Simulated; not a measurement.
## Single-point calculation, with input and output: B₃₂N₃₁O (part 1 of 2)

The run: single-point calculation of B₃₂N₃₁O (defect cell, 64 atoms in the cell). Method and program: DFT, HSE06, PAW, plane waves (unnamed code).

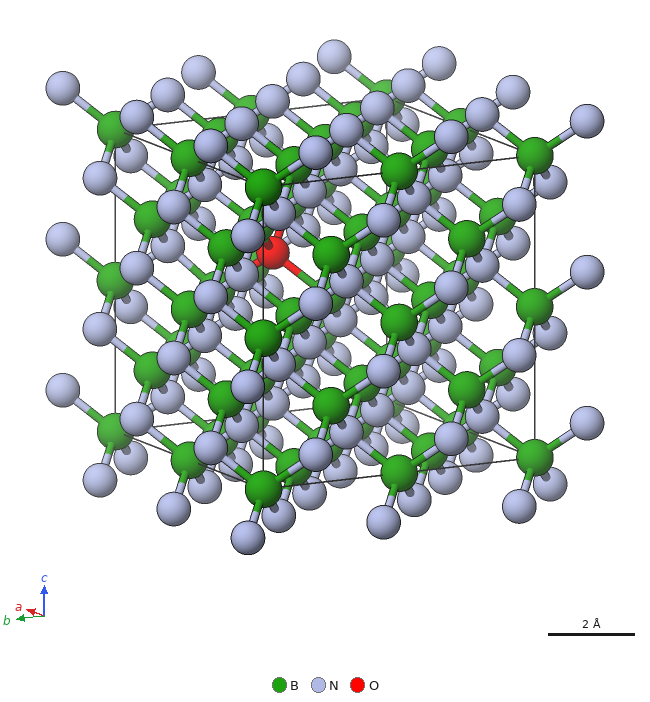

**Figure 1.** The structure (ball-and-stick view of the cell of the calculation, seen at an oblique angle; bonded neighbours outside the cell are drawn too).

The input:
```yaml
crystal:
  lattice:
    - [7.211591, 0.000000, 0.000000]
    - [0.000000, 7.211591, 0.000000]
    - [0.000000, 0.000000, 7.211591]
  atoms:
    - { symbol: B, position: [0.998678, 0.999603, 0.999658] }
    - { symbol: B, position: [0.999175, 0.000122, 0.499469] }
    - { symbol: B, position: [0.999184, 0.499422, 0.000160] }
    - { symbol: B, position: [0.998749, 0.499594, 0.499662] }
    - { symbol: B, position: [0.498486, 0.000151, 0.000187] }
    - { symbol: B, position: [0.498682, 0.999667, 0.499656] }
    - { symbol: B, position: [0.498711, 0.499608, 0.999693] }
    - { symbol: B, position: [0.492969, 0.493861, 0.493847], spin: 0.2 }
    - { symbol: B, position: [0.249359, 0.250296, 0.999564] }
    - { symbol: B, position: [0.248936, 0.249883, 0.499192] }
    - { symbol: B, position: [0.249031, 0.750614, 0.999922] }
    - { symbol: B, position: [0.249314, 0.750276, 0.499448] }
    - { symbol: B, position: [0.749682, 0.249986, 0.999912] }
    - { symbol: B, position: [0.749375, 0.250229, 0.499459] }
    - { symbol: B, position: [0.749342, 0.750221, 0.999483] }
    - { symbol: B, position: [0.757541, 0.758399, 0.490652], spin: 0.2 }
    - { symbol: B, position: [0.249354, 0.999523, 0.250331] }
    - { symbol: B, position: [0.249026, 0.999892, 0.750638] }
    - { symbol: B, position: [0.248950, 0.499166, 0.249923] }
    - { symbol: B, position: [0.249315, 0.499413, 0.750313] }
    - { symbol: B, position: [0.749660, 0.999865, 0.250027] }
    - { symbol: B, position: [0.749323, 0.999459, 0.750280] }
    - { symbol: B, position: [0.749363, 0.499404, 0.250251] }
    - { symbol: B, position: [0.757682, 0.490516, 0.758538], spin: 0.2 }
    - { symbol: B, position: [0.998592, 0.250284, 0.250337] }
    - { symbol: B, position: [0.998945, 0.249981, 0.750633] }
    - { symbol: B, position: [0.998935, 0.750588, 0.250016] }
    - { symbol: B, position: [0.998506, 0.750228, 0.750301] }
    - { symbol: B, position: [0.498235, 0.249869, 0.249900] }
    - { symbol: B, position: [0.498506, 0.250262, 0.750321] }
    - { symbol: B, position: [0.498485, 0.750265, 0.250283] }
    - { symbol: B, position: [0.489317, 0.758842, 0.758843], spin: 0.2 }
    - { symbol: N, position: [0.124380, 0.125305, 0.125354] }
    - { symbol: N, position: [0.124477, 0.125444, 0.625479] }
    - { symbol: N, position: [0.124479, 0.625438, 0.125491] }
    - { symbol: N, position: [0.124327, 0.625313, 0.625345] }
    - { symbol: N, position: [0.624503, 0.125441, 0.125485] }
    - { symbol: N, position: [0.624394, 0.125296, 0.625342] }
    - { symbol: N, position: [0.624403, 0.625312, 0.125317] }
    - { symbol: N, position: [0.374433, 0.375359, 0.125123] }
    - { symbol: N, position: [0.374821, 0.375759, 0.624967] }
    - { symbol: N, position: [0.374465, 0.875280, 0.125526] }
    - { symbol: N, position: [0.374288, 0.875329, 0.625332] }
    - { symbol: N, position: [0.874341, 0.375400, 0.125513] }
    - { symbol: N, position: [0.874402, 0.375235, 0.625332] }
    - { symbol: N, position: [0.874249, 0.875175, 0.124944] }
    - { symbol: N, position: [0.874031, 0.874960, 0.625091] }
    - { symbol: N, position: [0.374419, 0.125089, 0.375381] }
    - { symbol: N, position: [0.374468, 0.125490, 0.875304] }
    - { symbol: N, position: [0.374814, 0.624949, 0.375780] }
    - { symbol: N, position: [0.374309, 0.625306, 0.875351] }
    - { symbol: N, position: [0.874326, 0.125458, 0.375443] }
    - { symbol: N, position: [0.874260, 0.124882, 0.875227] }
    - { symbol: N, position: [0.874358, 0.625286, 0.375303] }
    - { symbol: N, position: [0.874074, 0.625043, 0.875034] }
    - { symbol: N, position: [0.124154, 0.375361, 0.375393] }
    - { symbol: N, position: [0.124542, 0.375404, 0.875305] }
    - { symbol: N, position: [0.124522, 0.875265, 0.375432] }
    - { symbol: N, position: [0.123944, 0.875194, 0.875220] }
    - { symbol: N, position: [0.624028, 0.375715, 0.375736] }
    - { symbol: N, position: [0.624393, 0.375283, 0.875316] }
    - { symbol: N, position: [0.624363, 0.875242, 0.375342] }
    - { symbol: N, position: [0.624127, 0.875041, 0.875074] }
    - { symbol: O, position: [0.623524, 0.624139, 0.623997], spin: 0.2 }
  symmetry: { detect: false }
kpoints:
  mp_grid: { grid: [1, 1, 1], shift: [0.25, 0.25, 0.25] }
hamiltonian:
  xc: hse06
magnetization:
  spin_polarized: true
scf:
  occupations: { method: fermi_dirac, width: 0.01 }
output:
  forces: true
  eigenvalues: true
  populations: true
  eigenstates: { kpoints: [[0.25, 0.25, 0.25]], e_range: [-6.0, 6.0], localisation: true }
  write_density: true
  write_potential: true
  elf: true
  volumetric_format: npy
```

Hardware: 8 threads of Arm Neoverse-V1, 18 GiB of memory available, shared host.

Command:
```bash
dft run in.yaml --threads 8 --pin off --max-ram 17100MiB --runs-dir r --events-out ev --progress --plain
```

The program's output:
```
Pseudopotentials: kind: paw
Functional definition: HSE06
  parameter a = 0.25
  parameter omega = 0.11/bohr
  exchange = pbe_x - a*pbe_x_sr(omega) + a*exact_x_sr(omega)
  correlation = pbe_c
Crystal: 64 atoms, lattice volume = 375.054 Å³
Basis set: ecut = 420 eV, 7249 PW (Γ), exchange–correlation on 100×100×100 points (8 copies of the dense FFT grid, shifted against one another)
Bands: 193, of which v1, the nominal top of the filled ones, is band 129 counted from 1 (128 counted from 0)
Symmetry: 1 space group operations
k-points: 1
Non-local potential: B, projectors of the file, l = 0: 2, l = 1: 2, l = 2: 1
Non-local potential: N, projectors of the file, l = 0: 2, l = 1: 2, l = 2: 1
Non-local potential: O, projectors of the file, l = 0: 2, l = 1: 2, l = 2: 1
PAW form: soft (Blöchl's): semilocal exchange-correlation on the pseudo side does not see the compensation charge
PAW frozen core: B, regenerated for the run's functional, and the local potential with it (the file was generated under x = pbe(κ = 0.804, μ = 0.2195149727645171), c = pbe(β = 0.06672455060314922))
PAW frozen core: N, regenerated for the run's functional, and the local potential with it (the file was generated under x = pbe(κ = 0.804, μ = 0.2195149727645171), c = pbe(β = 0.06672455060314922))
PAW frozen core: O, regenerated for the run's functional, and the local potential with it (the file was generated under x = pbe(κ = 0.804, μ = 0.2195149727645171), c = pbe(β = 0.06672455060314922))
PAW one-centre angular grid: B, 110 points (default); XC on 64 Gauss nodes
PAW one-centre angular grid: N, 110 points (default); XC on 64 Gauss nodes
PAW one-centre angular grid: O, 110 points (default); XC on 96 Gauss nodes
Initial density: superposition of atomic densities (chi_scale 0.1, normalization cell, long waves kept (reshape's long-wave potential 0.25 eV rms))
Starting moments: Σ|m| = 1 μB on 5 of 64 sites
Initial wavefunctions: pseudopotential atomic-orbital guess
Functional: x = pbe(κ = 0.804, μ = 0.2195149727645171), c = pbe(β = 0.06672455060314922), warm-up for x = pbe(κ = 0.804, μ = 0.2195149727645171) + 0.25 (exact − pbe) at short range (hse, ω = 0.20786987370883472 Å⁻¹), c = pbe(β = 0.06672455060314922); HSE06 as pw.x's `hse` composes it (authors' and Libxc's form: `xc: wpbeh`)
iter 1 solved again at ethr=2.83e-2 eV; its pass at ethr=1.00e-1 eV (dr2=7.26e1 eV) is discarded
SCF iter   1: F=—  HF=-17554.816694 eV  |F-HF|=—  |Δ(HF+E_count)|=         —  Δρ=7.48e-2 (↑7.48e-2 ↓7.43e-2)  dr2=7.26e1  dr2_m=5.50e-2  M=0.873 μB ∫|m|=0.910 μB  β_m=0.30  ethr=2.83e-2  ⟨swp⟩=2.5  Hψ=2173  notcnv=0
preconditioner: auto → none  [insulator: Δε(μ)=0.054 eV  Ē_g=18.238 eV  σ=0.010 eV  W_gap=0.87  n_scr=92 (ndim 8)  ℏωp=30.7 eV  f_vac=0.000  D(μ)=11.93/eV (n_scr^D=80)]
SCF iter   2: F=—  HF=-17535.036995 eV  |F-HF|=—  |Δ(HF+E_count)|=    1.98e1  Δρ=3.88e-2 (↑3.79e-2 ↓3.88e-2)  dr2=1.48e1  dr2_m=1.79e-2  M=0.995 μB ∫|m|=1.045 μB  β_m=0.30  ethr=2.83e-2  ⟨swp⟩=4.0  Hψ=869  notcnv=0
SCF iter   3: F=—  HF=-17531.856671 eV  |F-HF|=—  |Δ(HF+E_count)|=    3.18e0  Δρ=2.02e-2 (↑1.99e-2 ↓2.02e-2)  dr2=3.14e0  dr2_m=1.12e-2  M=0.999 μB ∫|m|=1.062 μB  β_m=0.30  ethr=5.78e-3  ⟨swp⟩=3.0  Hψ=845  notcnv=0
SCF iter   4: F=—  HF=-17531.350963 eV  |F-HF|=—  |Δ(HF+E_count)|=   5.06e-1  Δρ=9.25e-3 (↑8.78e-3 ↓9.25e-3)  dr2=5.59e-1  dr2_m=5.62e-3  M=1.000 μB ∫|m|=1.070 μB  β_m=0.30  ethr=1.22e-3  ⟨swp⟩=7.5  Hψ=875  notcnv=0
iter 5 solved again at ethr=7.80e-6 eV; its pass at ethr=2.17e-4 eV (dr2=2.00e-2 eV) is discarded
SCF iter   5: F=—  HF=-17531.325502 eV  |F-HF|=—  |Δ(HF+E_count)|=   2.55e-2  Δρ=2.00e-3 (↑1.87e-3 ↓2.00e-3)  dr2=2.17e-2  dr2_m=3.54e-3  M=1.000 μB ∫|m|=1.077 μB  β_m=0.30  ethr=7.80e-6  ⟨swp⟩=8.5  Hψ=1963  notcnv=0
SCF iter   6: F=—  HF=-17531.326443 eV  |F-HF|=—  |Δ(HF+E_count)|=   9.41e-4  Δρ=1.42e-3 (↑1.31e-3 ↓1.42e-3)  dr2=6.96e-3  dr2_m=1.99e-3  M=1.000 μB ∫|m|=1.084 μB  β_m=0.30  ethr=7.80e-6  ⟨swp⟩=3.0  Hψ=805  notcnv=0
SCF iter   7: F=—  HF=-17531.329919 eV  |F-HF|=—  |Δ(HF+E_count)|=   3.48e-3  Δρ=5.98e-4 (↑5.98e-4 ↓5.84e-4)  dr2=1.93e-4  dr2_m=1.14e-3  M=1.000 μB ∫|m|=1.090 μB  β_m=0.30  ethr=2.71e-6  ⟨swp⟩=3.5  Hψ=866  notcnv=0
Mixer restart at iter 7: flushing history
spin-set hold released at iteration 7 (site moments contracting): the magnetisation degrees of freedom join the quasi-Newton model from the next iteration; the mixer history was flushed
SCF iter   8: F=—  HF=-17531.331050 eV  |F-HF|=—  |Δ(HF+E_count)|=   1.13e-3  Δρ=4.50e-4 (↑4.50e-4 ↓4.39e-4)  dr2=6.43e-5  dr2_m=6.57e-4  M=1.000 μB ∫|m|=1.095 μB  β_m=0.65  ethr=7.51e-8  ⟨swp⟩=3.5  Hψ=889  notcnv=0
SCF iter   9: F=—  HF=-17531.332609 eV  |F-HF|=—  |Δ(HF+E_count)|=   1.56e-3  Δρ=9.77e-5 (↑5.94e-5 ↓9.77e-5)  dr2=6.95e-5  dr2_m=7.56e-6  M=1.000 μB ∫|m|=1.111 μB  β_m=0.66  ethr=2.50e-8  ⟨swp⟩=5.0  Hψ=1213  notcnv=0
SCF iter  10: F=—  HF=-17531.332605 eV  |F-HF|=—  |Δ(HF+E_count)|=   4.07e-6  Δρ=5.06e-5 (↑5.06e-5 ↓2.84e-5)  dr2=2.50e-5  dr2_m=2.47e-6  M=1.000 μB ∫|m|=1.112 μB  β_m=0.58  ethr=2.50e-8  ⟨swp⟩=3.5  Hψ=853  notcnv=0
SCF iter  11: F=-17531.332599 eV  HF=-17531.332603 eV  |F-HF|=3.81e-6  |Δ(HF+E_count)|=   1.79e-6  Δρ=2.87e-5 (↑2.87e-5 ↓1.71e-5)  dr2=5.24e-6  dr2_m=6.55e-7  M=1.000 μB ∫|m|=1.113 μB  ethr=9.74e-9  ⟨swp⟩=3.0  Hψ=695  notcnv=0
SCF 1 stopped early in 11 iterations: F = -17531.332599 eV  dr2 = 5.24e-6
  greatest PAW one-centre occupation: 0.882 electrons in one spin orbital (limit 2), on the O atom at site 63 (counted from 0), in its partial waves of l = 0
Initial density: handed on by an earlier stage of this run
Starting moments: Σ|m| = 1 μB on 5 of 64 sites; this step starts from the density that it was given
Initial wavefunctions: those handed on with the density
Functional: x = pbe(κ = 0.804, μ = 0.2195149727645171) + 0.25 (exact − pbe) at short range (hse, ω = 0.20786987370883472 Å⁻¹), c = pbe(β = 0.06672455060314922); HSE06 as pw.x's `hse` composes it (authors' and Libxc's form: `xc: wpbeh`)
Exchange kernel: α = 0.2500, screened, ω = 0.2079 Å⁻¹, Wigner–Seitz truncation, v(0) = 710.6192 eV·Å³, q-mesh 1×1×1, nearest image of the exchange supercell L = 7.21 Å, pair-density grid 36×36×36, without the augmentation charges, whose exchange is taken in its separable form (sized by the pseudopotential files, 50×50×50 at the most)
Frozen-core exchange: fock
SCF iter   1: F=—  HF=-17536.684576 eV  |F-HF|=—  |Δ(HF+E_count)|=         —  Δρ=4.55e-3 (↑4.55e-3 ↓4.50e-3)  dr2=1.45e-1  dr2_m=4.90e-5  M=1.000 μB ∫|m|=1.133 μB  β_m=0.30  ethr=2.04e-8  ⟨swp⟩=11.0  Hψ=2727  notcnv=0
preconditioner: auto → none  [insulator: Δε(μ)=0.761 eV  Ē_g=20.214 eV  σ=0.010 eV  W_gap=1.00  n_scr=92 (ndim 8)  ℏωp=30.7 eV  f_vac=0.000  D(μ)=0.00/eV (n_scr^D=0)]
SCF iter   2: F=—  HF=-17536.718897 eV  |F-HF|=—  |Δ(HF+E_count)|=   3.43e-2  Δρ=3.38e-3 (↑3.38e-3 ↓3.33e-3)  dr2=7.38e-2  dr2_m=3.46e-5  M=1.000 μB ∫|m|=1.137 μB  β_m=0.58  ethr=2.04e-8  ⟨swp⟩=5.0  Hψ=1675  notcnv=0
SCF iter   3: F=—  HF=-17536.685152 eV  |F-HF|=—  |Δ(HF+E_count)|=   3.37e-2  Δρ=7.88e-4 (↑7.88e-4 ↓7.65e-4)  dr2=8.24e-3  dr2_m=3.20e-6  M=1.000 μB ∫|m|=1.143 μB  β_m=0.58  ethr=2.04e-8  ⟨swp⟩=5.0  Hψ=1655  notcnv=0
SCF iter   4: F=—  HF=-17536.681515 eV  |F-HF|=—  |Δ(HF+E_count)|=   3.64e-3  Δρ=1.41e-4 (↑1.41e-4 ↓1.39e-4)  dr2=2.12e-4  dr2_m=8.66e-7  M=1.000 μB ∫|m|=1.143 μB  β_m=0.60  ethr=2.04e-8  ⟨swp⟩=5.0  Hψ=1331  notcnv=0
SCF iter   5: F=—  HF=-17536.681504 eV  |F-HF|=—  |Δ(HF+E_count)|=   1.16e-5  Δρ=7.69e-5 (↑7.14e-5 ↓7.69e-5)  dr2=1.01e-4  dr2_m=4.38e-7  M=1.000 μB ∫|m|=1.143 μB  β_m=0.57  ethr=2.04e-8  ⟨swp⟩=4.0  Hψ=956  notcnv=0
SCF iter   6: F=-17536.681459 eV  HF=-17536.681470 eV  |F-HF|=1.04e-5  |Δ(HF+E_count)|=   3.38e-5  Δρ=3.37e-5 (↑2.80e-5 ↓3.37e-5)  dr2=1.31e-5  dr2_m=1.15e-7  M=1.000 μB ∫|m|=1.144 μB  ethr=2.04e-8  ⟨swp⟩=3.0  Hψ=722  notcnv=0
SCF 2 stopped early in 6 iterations: F = -17536.681459 eV  dr2 = 1.31e-5
  Residual-converged pass: ⟨swp⟩=3.0  Hψ=900  notcnv=0  max |occ|·‖R‖ = 6.5e-6 eV (tolerance 6.7e-6 eV)  dr2=1.30e-5  dr2_m=1.17e-7  dr2_onsite=5.07e-7  max |Δocc| = 6.1e-23
  greatest PAW one-centre occupation: 0.886 electrons in one spin orbital (limit 2), on the O atom at site 63 (counted from 0), in its partial waves of l = 0
hybrid outer 1: dexx = +7.204e-2 eV, tail = 7.60e-5 eV
SCF iter   1: F=—  HF=-17536.680137 eV  |F-HF|=—  |Δ(HF+E_count)|=         —  Δρ=1.38e-5 (↑1.16e-5 ↓1.38e-5)  dr2=1.47e-6  dr2_m=3.51e-8  M=1.000 μB ∫|m|=1.144 μB  β_m=0.30  ethr=1.48e-7  ⟨swp⟩=6.0  Hψ=968  notcnv=0
preconditioner: auto → none  [insulator: Δε(μ)=0.773 eV  Ē_g=20.213 eV  σ=0.010 eV  W_gap=1.00  n_scr=92 (ndim 8)  ℏωp=30.7 eV  f_vac=0.000  D(μ)=0.00/eV (n_scr^D=0)]
SCF iter   2: F=—  HF=-17536.680139 eV  |F-HF|=—  |Δ(HF+E_count)|=   1.48e-6  Δρ=7.78e-6 (↑7.78e-6 ↓7.78e-6)  dr2=3.10e-7  dr2_m=2.67e-8  M=1.000 μB ∫|m|=1.144 μB  β_m=0.35  ethr=5.32e-10  ⟨swp⟩=5.0  Hψ=867  notcnv=0
SCF iter   3: F=—  HF=-17536.680139 eV  |F-HF|=—  |Δ(HF+E_count)|=   1.51e-7  Δρ=5.23e-6 (↑5.23e-6 ↓4.68e-6)  dr2=1.10e-7  dr2_m=1.52e-8  M=1.000 μB ∫|m|=1.144 μB  β_m=0.50  ethr=1.15e-10  ⟨swp⟩=5.0  Hψ=831  notcnv=0
SCF iter   4: F=—  HF=-17536.680139 eV  |F-HF|=—  |Δ(HF+E_count)|=   3.69e-8  Δρ=2.47e-6 (↑2.13e-6 ↓2.47e-6)  dr2=2.75e-8  dr2_m=4.18e-9  M=1.000 μB ∫|m|=1.144 μB  β_m=0.52  ethr=4.22e-11  ⟨swp⟩=5.5  Hψ=805  notcnv=0
SCF iter   5: F=—  HF=-17536.680139 eV  |F-HF|=—  |Δ(HF+E_count)|=   7.39e-9  Δρ=1.05e-6 (↑6.26e-7 ↓1.05e-6)  dr2=7.04e-9  dr2_m=6.61e-10  M=1.000 μB ∫|m|=1.144 μB  β_m=0.55  ethr=1.04e-11  ⟨swp⟩=4.5  Hψ=757  notcnv=0  defer=2
SCF iter   6: F=—  HF=-17536.680139 eV  |F-HF|=—  |Δ(HF+E_count)|=   1.79e-9  Δρ=3.98e-7 (↑2.40e-7 ↓3.98e-7)  dr2=1.09e-9  dr2_m=1.27e-10  M=1.000 μB ∫|m|=1.144 μB  β_m=0.61  ethr=2.67e-12  ⟨swp⟩=4.0  Hψ=703  notcnv=0  defer=4
SCF iter   7: F=-17536.680139 eV  HF=-17536.680139 eV  |F-HF|=1.16e-10  |Δ(HF+E_count)|=  2.76e-10  Δρ=1.69e-7 (↑1.69e-7 ↓1.25e-7)  dr2=1.67e-10  dr2_m=3.15e-11  M=1.000 μB ∫|m|=1.144 μB  ethr=1.74e-12 (applied; sched 1.00e-12)  ⟨swp⟩=2.0  Hψ=643  notcnv=0
SCF 3 converged in 7 iterations: F = -17536.680139 eV  dr2 = 1.67e-10
  Residual-converged pass: ⟨swp⟩=3.0  Hψ=726  notcnv=0  max |occ|·‖R‖ = 2.6e-7 eV (tolerance 2.7e-7 eV)  dr2=1.74e-10  dr2_m=3.31e-11  dr2_onsite=1.32e-11  max |Δocc| = 2.7e-26
```
